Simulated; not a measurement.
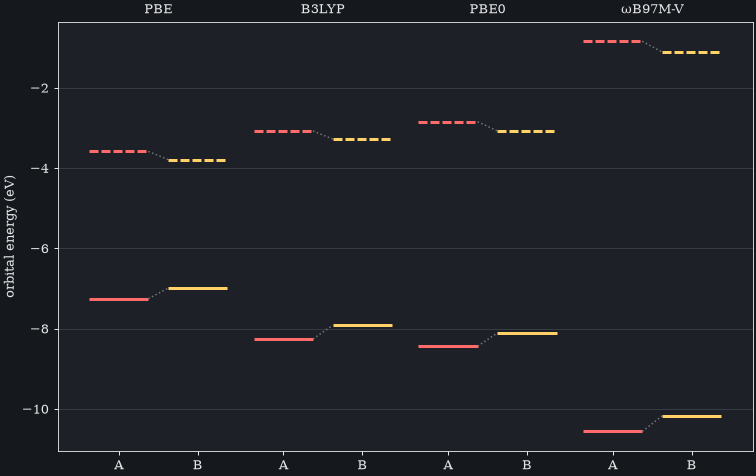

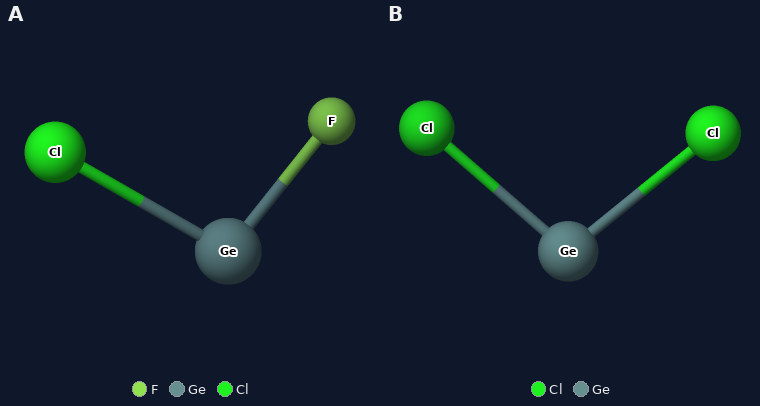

One change: A, GeClF (SMILES [F][Ge][Cl]), becomes B, GeCl₂ (SMILES [Cl][Ge][Cl]). F on Ge is replaced by Cl. HOMO (solid) and LUMO (dashed) computed in def2-TZVPP at PBE0-D4/def2-TZVP geometries, both minima by their frequencies, gas phase.

Q: What does the change do to HOMO and LUMO?

A: PBE: the HOMO rises by 0.26 eV, the LUMO falls by 0.20 eV, and the separation goes from 3.67 to 3.20 eV. B3LYP: the HOMO rises by 0.34 eV, the LUMO falls by 0.20 eV, and the separation goes from 5.18 to 4.64 eV. PBE0: the HOMO rises by 0.33 eV, the LUMO falls by 0.23 eV, and the separation goes from 5.59 to 5.03 eV. ωB97M-V: the HOMO rises by 0.39 eV, the LUMO falls by 0.27 eV, and the separation goes from 9.72 to 9.07 eV.

Q: Do the functionals agree on the effect?

A: They agree on the direction for both levels; the HOMO shift lies between 0.26 and 0.39 eV and the LUMO shift between −0.27 and −0.20 eV, while the separations themselves differ by up to 6.1 eV between functionals.
